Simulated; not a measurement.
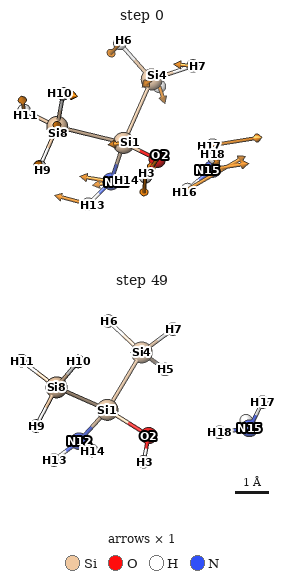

The structure of Si₃N₂H₁₂O before (top) and after (bottom) a relaxation, at one scale. The orange arrows give the displacements, at their true length.

The picture is a ball-and-stick view, seen at a tilt.

The run was meant to prepare an end point of a later path (reaction) calculation, from a guessed geometry; whether the relaxed structure still is that end point isn't judged here.

Computed with RHF/def2-SVP. (no spin polarisation; force threshold 0.03 eV/Å; at most 50 steps)

### Describe what moved and what it gained.

The relaxation stopped without meeting its thresholds, so the last structure isn't shown to be converged. It used up its limit of 50 steps. The atom that moves furthest after the best rigid fit is H17 (2.25 Å). Largest moves by element: H 2.25 Å, N 1.25 Å, O 0.78 Å, Si 0.54 Å. Among the contacts that change: N15–H18 1.022 → 1.006 Å, Si1–Si8 2.382 → 2.372 Å, N15–H16 0.999 → 1.006 Å, Si1–N12 1.728 → 1.723 Å. Bond angles that change, for instance: H16–N15–H17 113.0° → 106.8°, O2–Si1–Si4 109.8° → 103.7°, Si4–Si1–Si8 110.0° → 114.6°. Among other motions, groups turn about Si1–Si4 by about 45°, Si1–O2 by about 25°. Over 46 accepted moves (49 points after the start) the energy falls by 36.2 kJ/mol. The largest force component goes from 0.94 to 0.03 eV/Å. The line search rejected the trial steps at points 9, 27, 29 of the run, counted from 0. The forces were under the threshold at step 30 (counted from 0), but the run went on from there.

Limits of the set-up: the start holds two separate molecules, 2.2 Å apart at their closest, whose relative position is a soft coordinate and is computed without a dispersion correction; Hartree-Fock leaves out electron correlation.

A run of the calculation behind this (18 atoms in its input) lasted 82 s of wall time on 4 threads of Arm Neoverse V2, with a peak memory of 0.47 GiB. The command was `dft run input.yaml --threads 4 --pin off --max-ram 5120MiB --backend cpu --events-out ev --progress --plain --runs-dir out`. The host was shared, so the time is rough. The program was a development build.
